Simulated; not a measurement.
**C₄H₁₀AlF···H₂: density, localisation and related maps**

Input

```
crystal:
  periodic: [false, false, false]
  atoms:
    - { symbol: Al, position_ang: [0.159323, -0.77436, -0.411887] }
    - { symbol: H, position_ang: [-0.105237, 0.502068, 2.021452] }
    - { symbol: C, position_ang: [1.93376, -0.178074, -1.017875] }
    - { symbol: H, position_ang: [2.522012, -1.065865, -1.280837] }
    - { symbol: H, position_ang: [1.812711, 0.37714, -1.954867] }
    - { symbol: C, position_ang: [2.743532, 0.67827, -0.02554] }
    - { symbol: H, position_ang: [3.732699, 0.924499, -0.41921] }
    - { symbol: H, position_ang: [2.243002, 1.625086, 0.19463] }
    - { symbol: H, position_ang: [2.893781, 0.161385, 0.925571] }
    - { symbol: C, position_ang: [-1.588647, -0.217687, -1.122759] }
    - { symbol: H, position_ang: [-2.324957, -0.989015, -0.87362] }
    - { symbol: H, position_ang: [-1.892079, 0.660731, -0.536961] }
    - { symbol: C, position_ang: [-1.664348, 0.125443, -2.618049] }
    - { symbol: H, position_ang: [-2.664745, 0.45633, -2.907194] }
    - { symbol: H, position_ang: [-0.971196, 0.925343, -2.888494] }
    - { symbol: H, position_ang: [-1.418916, -0.735293, -3.245906] }
    - { symbol: F, position_ang: [0.117991, -1.937878, 0.800459] }
    - { symbol: H, position_ang: [-0.079585, -0.209823, 2.030287] }
basis:
  gaussian: { orbitals: def2-SVP }
hamiltonian:
  xc: hf
relax:
  f_tol: 0.03
  max_steps: 50
output:
  orbitals: {}
```

Launched as:

```sh
dft run input.yaml --threads 4 --pin off --max-ram 5120MiB --backend cpu --events-out ev --progress --plain --runs-dir out
```

The fields are those of the run's last geometry, not of the input's.

Computed with RHF/def2-SVP.

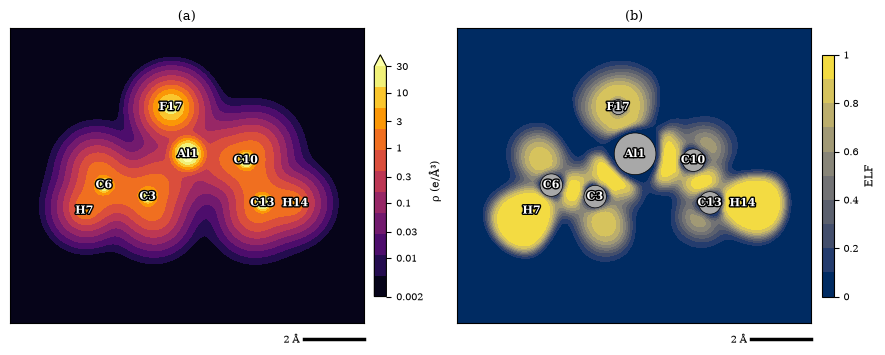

Figure 1. (a) electron density; (b) electron localisation function on the plane of atoms Al1, C10 and C13. Grey discs cover the atomic cores in the ELF map.

> Read the bonding off the picture.

The section cuts through Al, C, H and F sites.
C–C (1.54 Å): ρ is about 1.6 e/Å³ halfway; the ELF peaks at about 0.95 between the atoms; a shared electron pair.
Al–F (1.67 Å): ρ is about 0.78 e/Å³ halfway; the ELF peaks at about 0.85 in the valence shell of F, 0.6 Å from its nucleus, and is about 0.20 at the midpoint.
C–Al (1.97 Å): ρ is about 0.75 e/Å³ halfway; the ELF peaks at about 1 between the atoms (a polar covalent bond).
C–H (1.09 Å): ρ at the midpoint is about 1.9 e/Å³; the ELF climbs to about 1 towards the hydrogen, as it does in any bond to H; a covalent bond by its length.
The ELF also peaks beside F17, away from the bonds: lone-pair regions.

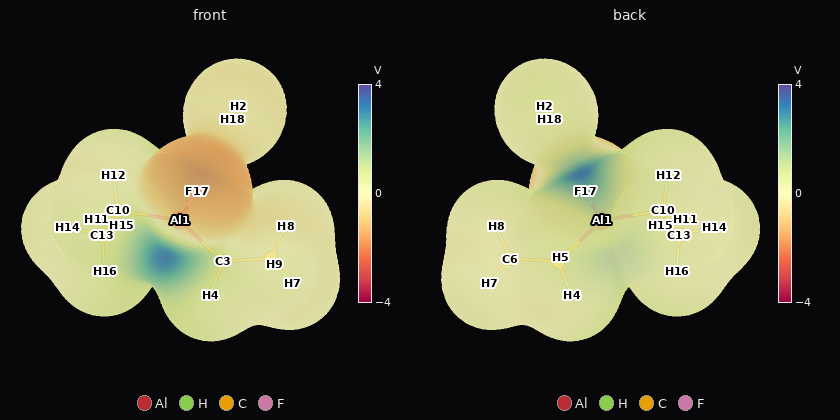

Figure 2. The electrostatic potential painted on the density surface at 0.001 e/bohr³, seen from the front and from behind; the colour scale runs from red (negative) to blue (positive).

> Describe the electrostatic potential map.

The most negative region (about −1.6 V) lies over F17, the most positive (about +3.1 V) over Al1.

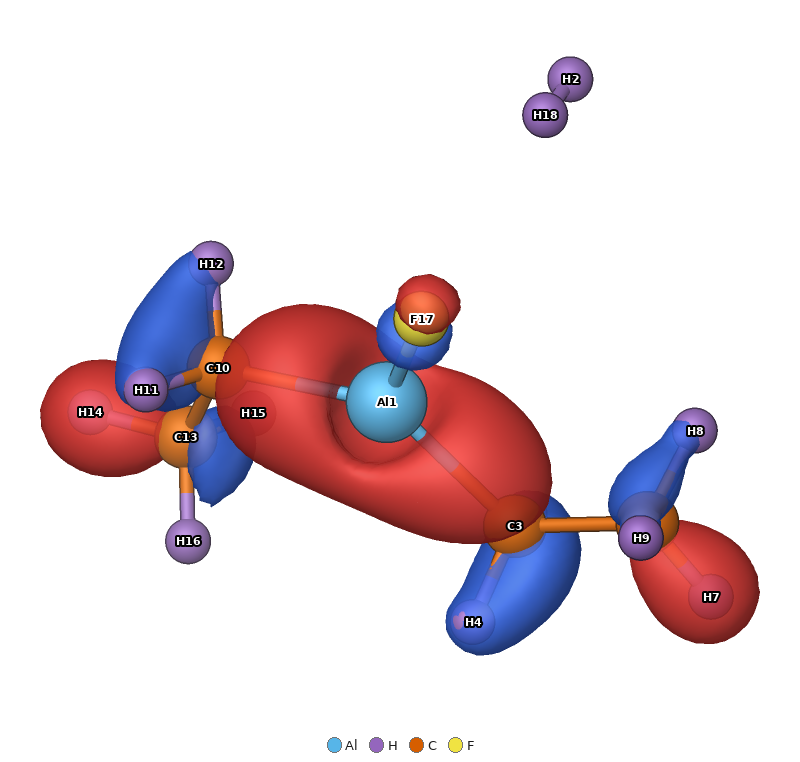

Figure 3. The HOMO−1 at ±0.15 Å⁻³ᐟ² (red and blue are the two phases), seen at a tilt.

> Describe this orbital and give its energy.

Its weight (Hirshfeld) is mainly on Al1 (about 20 %), C3 (about 20 %), C10 (about 20 %), C13 (about 10 %) and C6 (about 5 %). Its energy is −12.09 eV.

The run behind this (18 atoms in its input) needed 37 s of wall time on 4 threads of Intel Xeon 6975P-C (Granite Rapids), with a peak memory of 0.43 GiB. The host was shared with other jobs. The program was a development build.
